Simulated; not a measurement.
Molecular dynamics, with input and output: C₂H₆OSSi (part 1 of 4)

System: C₂H₆OSSi, SMILES C[Si]1(S)CO1.
Method: RKS PBE0/6-31G.

It belongs to a series of runs on one base structure; here: dynamics from the start. Figures and captions count atoms from 1; the log counts them from 0 in places.

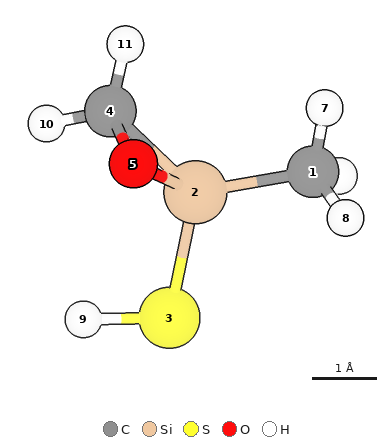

*The input geometry (ball-and-stick view, seen at a tilt; atoms are numbered from 1 in the order of the input).*

Bond lengths as drawn: C–H 1.09 Å, C–O 1.54 Å, C–Si 1.86 to 1.88 Å, H–S 1.37 Å, O–Si 1.78 Å and S–Si 2.21 Å.

**Input**
```yaml
crystal:
  periodic: [false, false, false]
  atoms:
    - { symbol: C, position_ang: [-1.377213, -0.722378, -0.907196] }
    - { symbol: Si, position_ang: [0.143429, 0.108717, -0.171306] }
    - { symbol: S, position_ang: [1.664951, 0.420413, -1.743881] }
    - { symbol: C, position_ang: [0.588274, 0.185368, 1.63421] }
    - { symbol: O, position_ang: [-0.066223, 1.425479, 1.004163] }
    - { symbol: H, position_ang: [-1.10299, -1.668457, -1.382404] }
    - { symbol: H, position_ang: [-2.09869, -0.918585, -0.109438] }
    - { symbol: H, position_ang: [-1.845823, -0.076717, -1.655098] }
    - { symbol: H, position_ang: [2.581868, 1.109832, -0.989654] }
    - { symbol: H, position_ang: [1.614265, 0.36139, 1.949096] }
    - { symbol: H, position_ang: [-0.036448, -0.282061, 2.392106] }
basis:
  gaussian: { orbitals: "6-31G" }
hamiltonian:
  xc: pbe0
md:
  timestep: 0.5
  n_steps: 201
  ensemble: nvt_langevin
  temperature: 300.0
  initial_velocities: maxwell_boltzmann
  seed: 24837
  friction: 0.001
  masses: [{ species: H, mass: 3.016 }]
scf:
  lower_state_search: "off"
```

Machine: 1 thread of Arm Neoverse V2, 24 GiB of memory available, shared host.

Run as:
```bash
dft run input.yaml --threads 1 --pin off --max-ram 2048MiB --backend cpu --events-out ev --progress --plain --runs-dir out
```

**The program's output**
```
Engine: dft, aarch64-unknown-linux-gnu
Functional definition: PBE0
  parameter a = 0.25
  parameter kappa = 0.804
  parameter beta = 0.06672455060314922
  exchange = (1 - a)*pbe_x(kappa = kappa, mu = beta*pi^2/3) + a*exact_x
  correlation = pbe_c(beta = beta)
these checks for a lower state are left out or cut short: stability, starts, cluster_reference, orbital_swaps, neighbouring_geometries, increment
868 factors; integrals over basis functions are off by at most 1.7e-4 eV
mean field evaluation 1: about -22909.2793 eV, gradient 5.5e1 eV
mean field evaluation 2: about -22893.8100 eV, gradient 1.0e2 eV
mean field evaluation 4: about -22916.1590 eV, gradient 3.7e0 eV
mean field evaluation 8: about -22916.2441 eV, gradient 4.2e-1 eV
mean field evaluation 16: about -22916.2446 eV, gradient 3.0e-5 eV
mean field -22916.24459048 eV, -842.1564555116 hartree, gradient 3.0e-6 eV, S^2 0.000000; 0 other end points of the search recorded, 0 dependent functions left out
the calculation of the forces begins
reference -22916.24461363 eV, -842.1564563623 hartree; 28, 28 occupied and 37, 37 virtual orbitals, 868 factors
md step     0: t =     0.00 fs  T =   272.7 K  F+E_penalty+E_count = -22916.24459048 eV  E_kin = 0.387780 eV  (15 SCF iters)
these checks for a lower state are left out or cut short: stability, starts, cluster_reference, orbital_swaps, neighbouring_geometries, increment
868 factors; integrals over basis functions are off by at most 1.7e-4 eV
mean field -22916.24228520 eV, -842.1563707942 hartree, gradient 5.3e-6 eV, S^2 0.000000; 0 other end points of the search recorded, 0 dependent functions left out
the calculation of the forces begins
reference -22916.24230835 eV, -842.1563716450 hartree; 28, 28 occupied and 37, 37 virtual orbitals, 868 factors
md step     1: t =     0.50 fs  T =   268.6 K  F+E_penalty+E_count = -22916.24228520 eV  E_kin = 0.381913 eV  (15 SCF iters)
[... from here on the SCF iterations and repeated set-up lines of each step are left out, up to the last step ...]
md step     2: t =     1.00 fs  T =   263.6 K  F+E_penalty+E_count = -22916.23571811 eV  E_kin = 0.374863 eV  (15 SCF iters)
md step     3: t =     1.50 fs  T =   256.9 K  F+E_penalty+E_count = -22916.22546744 eV  E_kin = 0.365229 eV  (14 SCF iters)
md step     4: t =     2.00 fs  T =   252.2 K  F+E_penalty+E_count = -22916.21228954 eV  E_kin = 0.358632 eV  (14 SCF iters)
md step     5: t =     2.50 fs  T =   241.9 K  F+E_penalty+E_count = -22916.19713815 eV  E_kin = 0.343965 eV  (14 SCF iters)
md step     6: t =     3.00 fs  T =   234.9 K  F+E_penalty+E_count = -22916.18082714 eV  E_kin = 0.333959 eV  (14 SCF iters)
md step     7: t =     3.50 fs  T =   230.9 K  F+E_penalty+E_count = -22916.16419397 eV  E_kin = 0.328332 eV  (14 SCF iters)
md step     8: t =     4.00 fs  T =   222.0 K  F+E_penalty+E_count = -22916.14824377 eV  E_kin = 0.315643 eV  (14 SCF iters)
md step     9: t =     4.50 fs  T =   214.1 K  F+E_penalty+E_count = -22916.13353501 eV  E_kin = 0.304379 eV  (14 SCF iters)
md step    10: t =     5.00 fs  T =   204.1 K  F+E_penalty+E_count = -22916.12068977 eV  E_kin = 0.290259 eV  (14 SCF iters)
md step    11: t =     5.50 fs  T =   194.0 K  F+E_penalty+E_count = -22916.10986509 eV  E_kin = 0.275838 eV  (14 SCF iters)
md step    12: t =     6.00 fs  T =   184.2 K  F+E_penalty+E_count = -22916.10047148 eV  E_kin = 0.261895 eV  (14 SCF iters)
md step    13: t =     6.50 fs  T =   177.0 K  F+E_penalty+E_count = -22916.09197639 eV  E_kin = 0.251717 eV  (14 SCF iters)
md step    14: t =     7.00 fs  T =   174.2 K  F+E_penalty+E_count = -22916.08391824 eV  E_kin = 0.247674 eV  (14 SCF iters)
md step    15: t =     7.50 fs  T =   166.7 K  F+E_penalty+E_count = -22916.07570880 eV  E_kin = 0.237087 eV  (14 SCF iters)
md step    16: t =     8.00 fs  T =   160.4 K  F+E_penalty+E_count = -22916.06719395 eV  E_kin = 0.228100 eV  (14 SCF iters)
md step    17: t =     8.50 fs  T =   156.9 K  F+E_penalty+E_count = -22916.05828242 eV  E_kin = 0.223045 eV  (14 SCF iters)
md step    18: t =     9.00 fs  T =   148.6 K  F+E_penalty+E_count = -22916.04915512 eV  E_kin = 0.211304 eV  (14 SCF iters)
md step    19: t =     9.50 fs  T =   143.2 K  F+E_penalty+E_count = -22916.04031898 eV  E_kin = 0.203622 eV  (14 SCF iters)
md step    20: t =    10.00 fs  T =   135.8 K  F+E_penalty+E_count = -22916.03247162 eV  E_kin = 0.193069 eV  (14 SCF iters)
md step    21: t =    10.50 fs  T =   134.9 K  F+E_penalty+E_count = -22916.02636364 eV  E_kin = 0.191874 eV  (14 SCF iters)
md step    22: t =    11.00 fs  T =   133.4 K  F+E_penalty+E_count = -22916.02235900 eV  E_kin = 0.189683 eV  (14 SCF iters)
md step    23: t =    11.50 fs  T =   132.5 K  F+E_penalty+E_count = -22916.02093339 eV  E_kin = 0.188436 eV  (14 SCF iters)
md step    24: t =    12.00 fs  T =   134.9 K  F+E_penalty+E_count = -22916.02229200 eV  E_kin = 0.191807 eV  (15 SCF iters)
md step    25: t =    12.50 fs  T =   134.1 K  F+E_penalty+E_count = -22916.02648269 eV  E_kin = 0.190660 eV  (14 SCF iters)
md step    26: t =    13.00 fs  T =   137.8 K  F+E_penalty+E_count = -22916.03367730 eV  E_kin = 0.195905 eV  (14 SCF iters)
md step    27: t =    13.50 fs  T =   144.3 K  F+E_penalty+E_count = -22916.04359264 eV  E_kin = 0.205208 eV  (14 SCF iters)
md step    28: t =    14.00 fs  T =   152.9 K  F+E_penalty+E_count = -22916.05576782 eV  E_kin = 0.217438 eV  (14 SCF iters)
md step    29: t =    14.50 fs  T =   164.5 K  F+E_penalty+E_count = -22916.06960816 eV  E_kin = 0.233937 eV  (14 SCF iters)
md step    30: t =    15.00 fs  T =   177.0 K  F+E_penalty+E_count = -22916.08419525 eV  E_kin = 0.251675 eV  (14 SCF iters)
md step    31: t =    15.50 fs  T =   184.8 K  F+E_penalty+E_count = -22916.09854698 eV  E_kin = 0.262714 eV  (14 SCF iters)
md step    32: t =    16.00 fs  T =   194.6 K  F+E_penalty+E_count = -22916.11171818 eV  E_kin = 0.276683 eV  (14 SCF iters)
md step    33: t =    16.50 fs  T =   202.9 K  F+E_penalty+E_count = -22916.12274395 eV  E_kin = 0.288440 eV  (14 SCF iters)
md step    34: t =    17.00 fs  T =   207.1 K  F+E_penalty+E_count = -22916.13086763 eV  E_kin = 0.294402 eV  (14 SCF iters)
md step    35: t =    17.50 fs  T =   208.8 K  F+E_penalty+E_count = -22916.13567051 eV  E_kin = 0.296876 eV  (14 SCF iters)
md step    36: t =    18.00 fs  T =   210.6 K  F+E_penalty+E_count = -22916.13724709 eV  E_kin = 0.299508 eV  (14 SCF iters)
md step    37: t =    18.50 fs  T =   209.4 K  F+E_penalty+E_count = -22916.13608777 eV  E_kin = 0.297738 eV  (14 SCF iters)
md step    38: t =    19.00 fs  T =   206.8 K  F+E_penalty+E_count = -22916.13257345 eV  E_kin = 0.294043 eV  (14 SCF iters)
md step    39: t =    19.50 fs  T =   202.9 K  F+E_penalty+E_count = -22916.12748192 eV  E_kin = 0.288469 eV  (14 SCF iters)
md step    40: t =    20.00 fs  T =   201.3 K  F+E_penalty+E_count = -22916.12180620 eV  E_kin = 0.286224 eV  (14 SCF iters)
md step    41: t =    20.50 fs  T =   198.3 K  F+E_penalty+E_count = -22916.11617791 eV  E_kin = 0.281971 eV  (14 SCF iters)
md step    42: t =    21.00 fs  T =   195.7 K  F+E_penalty+E_count = -22916.11094421 eV  E_kin = 0.278212 eV  (14 SCF iters)
md step    43: t =    21.50 fs  T =   194.2 K  F+E_penalty+E_count = -22916.10658149 eV  E_kin = 0.276182 eV  (14 SCF iters)
md step    44: t =    22.00 fs  T =   195.6 K  F+E_penalty+E_count = -22916.10276454 eV  E_kin = 0.278161 eV  (14 SCF iters)
md step    45: t =    22.50 fs  T =   193.9 K  F+E_penalty+E_count = -22916.09872711 eV  E_kin = 0.275751 eV  (14 SCF iters)
md step    46: t =    23.00 fs  T =   185.2 K  F+E_penalty+E_count = -22916.09443040 eV  E_kin = 0.263310 eV  (14 SCF iters)
md step    47: t =    23.50 fs  T =   181.4 K  F+E_penalty+E_count = -22916.08956024 eV  E_kin = 0.257973 eV  (14 SCF iters)
md step    48: t =    24.00 fs  T =   179.6 K  F+E_penalty+E_count = -22916.08365375 eV  E_kin = 0.255321 eV  (14 SCF iters)
md step    49: t =    24.50 fs  T =   173.7 K  F+E_penalty+E_count = -22916.07641589 eV  E_kin = 0.246970 eV  (14 SCF iters)
md step    50: t =    25.00 fs  T =   164.2 K  F+E_penalty+E_count = -22916.06779867 eV  E_kin = 0.233431 eV  (14 SCF iters)
md step    51: t =    25.50 fs  T =   155.4 K  F+E_penalty+E_count = -22916.05810164 eV  E_kin = 0.220960 eV  (14 SCF iters)
md step    52: t =    26.00 fs  T =   150.2 K  F+E_penalty+E_count = -22916.04785355 eV  E_kin = 0.213608 eV  (14 SCF iters)
md step    53: t =    26.50 fs  T =   144.9 K  F+E_penalty+E_count = -22916.03784945 eV  E_kin = 0.206052 eV  (15 SCF iters)
md step    54: t =    27.00 fs  T =   139.2 K  F+E_penalty+E_count = -22916.02873163 eV  E_kin = 0.197972 eV  (15 SCF iters)
md step    55: t =    27.50 fs  T =   135.4 K  F+E_penalty+E_count = -22916.02108760 eV  E_kin = 0.192549 eV  (15 SCF iters)
md step    56: t =    28.00 fs  T =   132.5 K  F+E_penalty+E_count = -22916.01530728 eV  E_kin = 0.188336 eV  (15 SCF iters)
md step    57: t =    28.50 fs  T =   125.9 K  F+E_penalty+E_count = -22916.01159282 eV  E_kin = 0.179018 eV  (15 SCF iters)
md step    58: t =    29.00 fs  T =   129.0 K  F+E_penalty+E_count = -22916.01047141 eV  E_kin = 0.183427 eV  (15 SCF iters)
md step    59: t =    29.50 fs  T =   130.5 K  F+E_penalty+E_count = -22916.01203672 eV  E_kin = 0.185615 eV  (15 SCF iters)
md step    60: t =    30.00 fs  T =   133.6 K  F+E_penalty+E_count = -22916.01583593 eV  E_kin = 0.189901 eV  (15 SCF iters)
md step    61: t =    30.50 fs  T =   141.9 K  F+E_penalty+E_count = -22916.02178772 eV  E_kin = 0.201830 eV  (15 SCF iters)
md step    62: t =    31.00 fs  T =   148.5 K  F+E_penalty+E_count = -22916.02946862 eV  E_kin = 0.211206 eV  (14 SCF iters)
md step    63: t =    31.50 fs  T =   156.1 K  F+E_penalty+E_count = -22916.03814445 eV  E_kin = 0.221907 eV  (14 SCF iters)
md step    64: t =    32.00 fs  T =   163.9 K  F+E_penalty+E_count = -22916.04727044 eV  E_kin = 0.233095 eV  (14 SCF iters)
md step    65: t =    32.50 fs  T =   170.8 K  F+E_penalty+E_count = -22916.05641196 eV  E_kin = 0.242811 eV  (14 SCF iters)
md step    66: t =    33.00 fs  T =   176.6 K  F+E_penalty+E_count = -22916.06495948 eV  E_kin = 0.251061 eV  (14 SCF iters)
md step    67: t =    33.50 fs  T =   186.7 K  F+E_penalty+E_count = -22916.07252190 eV  E_kin = 0.265391 eV  (14 SCF iters)
md step    68: t =    34.00 fs  T =   191.0 K  F+E_penalty+E_count = -22916.07865523 eV  E_kin = 0.271551 eV  (14 SCF iters)
md step    69: t =    34.50 fs  T =   192.8 K  F+E_penalty+E_count = -22916.08313243 eV  E_kin = 0.274106 eV  (14 SCF iters)
md step    70: t =    35.00 fs  T =   193.7 K  F+E_penalty+E_count = -22916.08608577 eV  E_kin = 0.275352 eV  (14 SCF iters)
md step    71: t =    35.50 fs  T =   198.8 K  F+E_penalty+E_count = -22916.08736255 eV  E_kin = 0.282681 eV  (14 SCF iters)
md step    72: t =    36.00 fs  T =   194.0 K  F+E_penalty+E_count = -22916.08660811 eV  E_kin = 0.275825 eV  (14 SCF iters)
md step    73: t =    36.50 fs  T =   193.0 K  F+E_penalty+E_count = -22916.08405610 eV  E_kin = 0.274404 eV  (14 SCF iters)
md step    74: t =    37.00 fs  T =   189.4 K  F+E_penalty+E_count = -22916.08050955 eV  E_kin = 0.269240 eV  (14 SCF iters)
md step    75: t =    37.50 fs  T =   186.8 K  F+E_penalty+E_count = -22916.07647735 eV  E_kin = 0.265537 eV  (14 SCF iters)
md step    76: t =    38.00 fs  T =   186.3 K  F+E_penalty+E_count = -22916.07238852 eV  E_kin = 0.264949 eV  (14 SCF iters)
md step    77: t =    38.50 fs  T =   182.4 K  F+E_penalty+E_count = -22916.06844558 eV  E_kin = 0.259345 eV  (14 SCF iters)
md step    78: t =    39.00 fs  T =   184.7 K  F+E_penalty+E_count = -22916.06438854 eV  E_kin = 0.262592 eV  (14 SCF iters)
md step    79: t =    39.50 fs  T =   187.4 K  F+E_penalty+E_count = -22916.05997730 eV  E_kin = 0.266459 eV  (14 SCF iters)
md step    80: t =    40.00 fs  T =   183.7 K  F+E_penalty+E_count = -22916.05460901 eV  E_kin = 0.261205 eV  (14 SCF iters)
md step    81: t =    40.50 fs  T =   175.6 K  F+E_penalty+E_count = -22916.04785956 eV  E_kin = 0.249636 eV  (14 SCF iters)
md step    82: t =    41.00 fs  T =   168.4 K  F+E_penalty+E_count = -22916.03967222 eV  E_kin = 0.239378 eV  (14 SCF iters)
md step    83: t =    41.50 fs  T =   162.9 K  F+E_penalty+E_count = -22916.03020957 eV  E_kin = 0.231564 eV  (14 SCF iters)
md step    84: t =    42.00 fs  T =   153.9 K  F+E_penalty+E_count = -22916.01931590 eV  E_kin = 0.218831 eV  (14 SCF iters)
md step    85: t =    42.50 fs  T =   148.2 K  F+E_penalty+E_count = -22916.00712428 eV  E_kin = 0.210777 eV  (14 SCF iters)
md step    86: t =    43.00 fs  T =   138.8 K  F+E_penalty+E_count = -22915.99431955 eV  E_kin = 0.197292 eV  (14 SCF iters)
md step    87: t =    43.50 fs  T =   131.5 K  F+E_penalty+E_count = -22915.98179828 eV  E_kin = 0.186991 eV  (14 SCF iters)
md step    88: t =    44.00 fs  T =   118.5 K  F+E_penalty+E_count = -22915.97054744 eV  E_kin = 0.168533 eV  (14 SCF iters)
md step    89: t =    44.50 fs  T =   110.8 K  F+E_penalty+E_count = -22915.96132901 eV  E_kin = 0.157548 eV  (15 SCF iters)
md step    90: t =    45.00 fs  T =   107.9 K  F+E_penalty+E_count = -22915.95439392 eV  E_kin = 0.153445 eV  (14 SCF iters)
md step    91: t =    45.50 fs  T =   108.2 K  F+E_penalty+E_count = -22915.94971042 eV  E_kin = 0.153877 eV  (15 SCF iters)
md step    92: t =    46.00 fs  T =   104.6 K  F+E_penalty+E_count = -22915.94766029 eV  E_kin = 0.148716 eV  (15 SCF iters)
md step    93: t =    46.50 fs  T =   106.5 K  F+E_penalty+E_count = -22915.94850755 eV  E_kin = 0.151358 eV  (15 SCF iters)
md step    94: t =    47.00 fs  T =   109.1 K  F+E_penalty+E_count = -22915.95170415 eV  E_kin = 0.155153 eV  (15 SCF iters)
md step    95: t =    47.50 fs  T =   110.5 K  F+E_penalty+E_count = -22915.95635178 eV  E_kin = 0.157171 eV  (15 SCF iters)
md step    96: t =    48.00 fs  T =   113.3 K  F+E_penalty+E_count = -22915.96214687 eV  E_kin = 0.161099 eV  (15 SCF iters)
md step    97: t =    48.50 fs  T =   119.8 K  F+E_penalty+E_count = -22915.96890664 eV  E_kin = 0.170339 eV  (15 SCF iters)
md step    98: t =    49.00 fs  T =   127.7 K  F+E_penalty+E_count = -22915.97591111 eV  E_kin = 0.181555 eV  (14 SCF iters)
md step    99: t =    49.50 fs  T =   132.0 K  F+E_penalty+E_count = -22915.98263543 eV  E_kin = 0.187621 eV  (14 SCF iters)
md step   100: t =    50.00 fs  T =   130.8 K  F+E_penalty+E_count = -22915.98866290 eV  E_kin = 0.185959 eV  (14 SCF iters)
md step   101: t =    50.50 fs  T =   137.0 K  F+E_penalty+E_count = -22915.99419424 eV  E_kin = 0.194771 eV  (14 SCF iters)
md step   102: t =    51.00 fs  T =   140.3 K  F+E_penalty+E_count = -22915.99930218 eV  E_kin = 0.199485 eV  (14 SCF iters)
md step   103: t =    51.50 fs  T =   145.5 K  F+E_penalty+E_count = -22916.00378887 eV  E_kin = 0.206927 eV  (14 SCF iters)
md step   104: t =    52.00 fs  T =   149.3 K  F+E_penalty+E_count = -22916.00816043 eV  E_kin = 0.212327 eV  (14 SCF iters)
md step   105: t =    52.50 fs  T =   152.6 K  F+E_penalty+E_count = -22916.01295630 eV  E_kin = 0.217042 eV  (14 SCF iters)
md step   106: t =    53.00 fs  T =   157.7 K  F+E_penalty+E_count = -22916.01847552 eV  E_kin = 0.224231 eV  (14 SCF iters)
md step   107: t =    53.50 fs  T =   164.3 K  F+E_penalty+E_count = -22916.02495450 eV  E_kin = 0.233599 eV  (14 SCF iters)
md step   108: t =    54.00 fs  T =   171.7 K  F+E_penalty+E_count = -22916.03260422 eV  E_kin = 0.244160 eV  (14 SCF iters)
md step   109: t =    54.50 fs  T =   174.9 K  F+E_penalty+E_count = -22916.04127871 eV  E_kin = 0.248724 eV  (14 SCF iters)
md step   110: t =    55.00 fs  T =   181.0 K  F+E_penalty+E_count = -22916.05019446 eV  E_kin = 0.257335 eV  (14 SCF iters)
md step   111: t =    55.50 fs  T =   191.0 K  F+E_penalty+E_count = -22916.05897850 eV  E_kin = 0.271526 eV  (14 SCF iters)
md step   112: t =    56.00 fs  T =   192.6 K  F+E_penalty+E_count = -22916.06711931 eV  E_kin = 0.273780 eV  (14 SCF iters)
md step   113: t =    56.50 fs  T =   193.6 K  F+E_penalty+E_count = -22916.07383102 eV  E_kin = 0.275201 eV  (14 SCF iters)
md step   114: t =    57.00 fs  T =   198.3 K  F+E_penalty+E_count = -22916.07837192 eV  E_kin = 0.281982 eV  (15 SCF iters)
md step   115: t =    57.50 fs  T =   195.2 K  F+E_penalty+E_count = -22916.07999205 eV  E_kin = 0.277503 eV  (15 SCF iters)
md step   116: t =    58.00 fs  T =   196.7 K  F+E_penalty+E_count = -22916.07835328 eV  E_kin = 0.279735 eV  (15 SCF iters)
```

Time and hardware: the PBE0/6-31G dynamics run behind this (11 atoms in its input) took 8.6 min (wall time) on one thread of Arm Neoverse V2. The machine was shared with other jobs. The program was a development build.
